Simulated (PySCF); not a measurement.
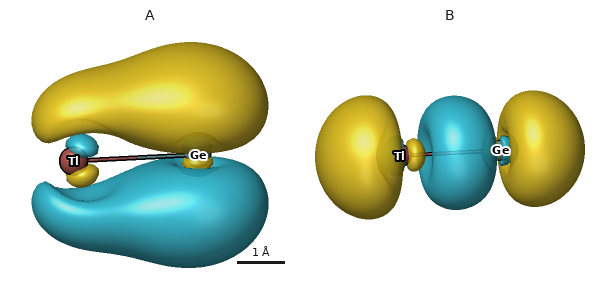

Figure 1: TlGe (quartet). Two frontier α-spin orbitals, each drawn at the value that holds 80 % of its norm (yellow and cyan are the two phases), in no order; of a degenerate pair one member is drawn.

Core potentials replace the inner electrons of Tl.

Computed with PySCF 2.14.0, PBE0/def2-SVP, non-relativistic Hamiltonian with scalar-relativistic core potentials where named, at a bond length of 2.739 Å.

> Name the orbitals and rank them from lowest to highest energy.

Orbital B: σ, occupied in this spin, −5.38 eV; shared between the atoms (Tl 45 %, Ge 55 %).
Orbital A: π, occupied in this spin, −5.18 eV; mainly on Ge (80 %).
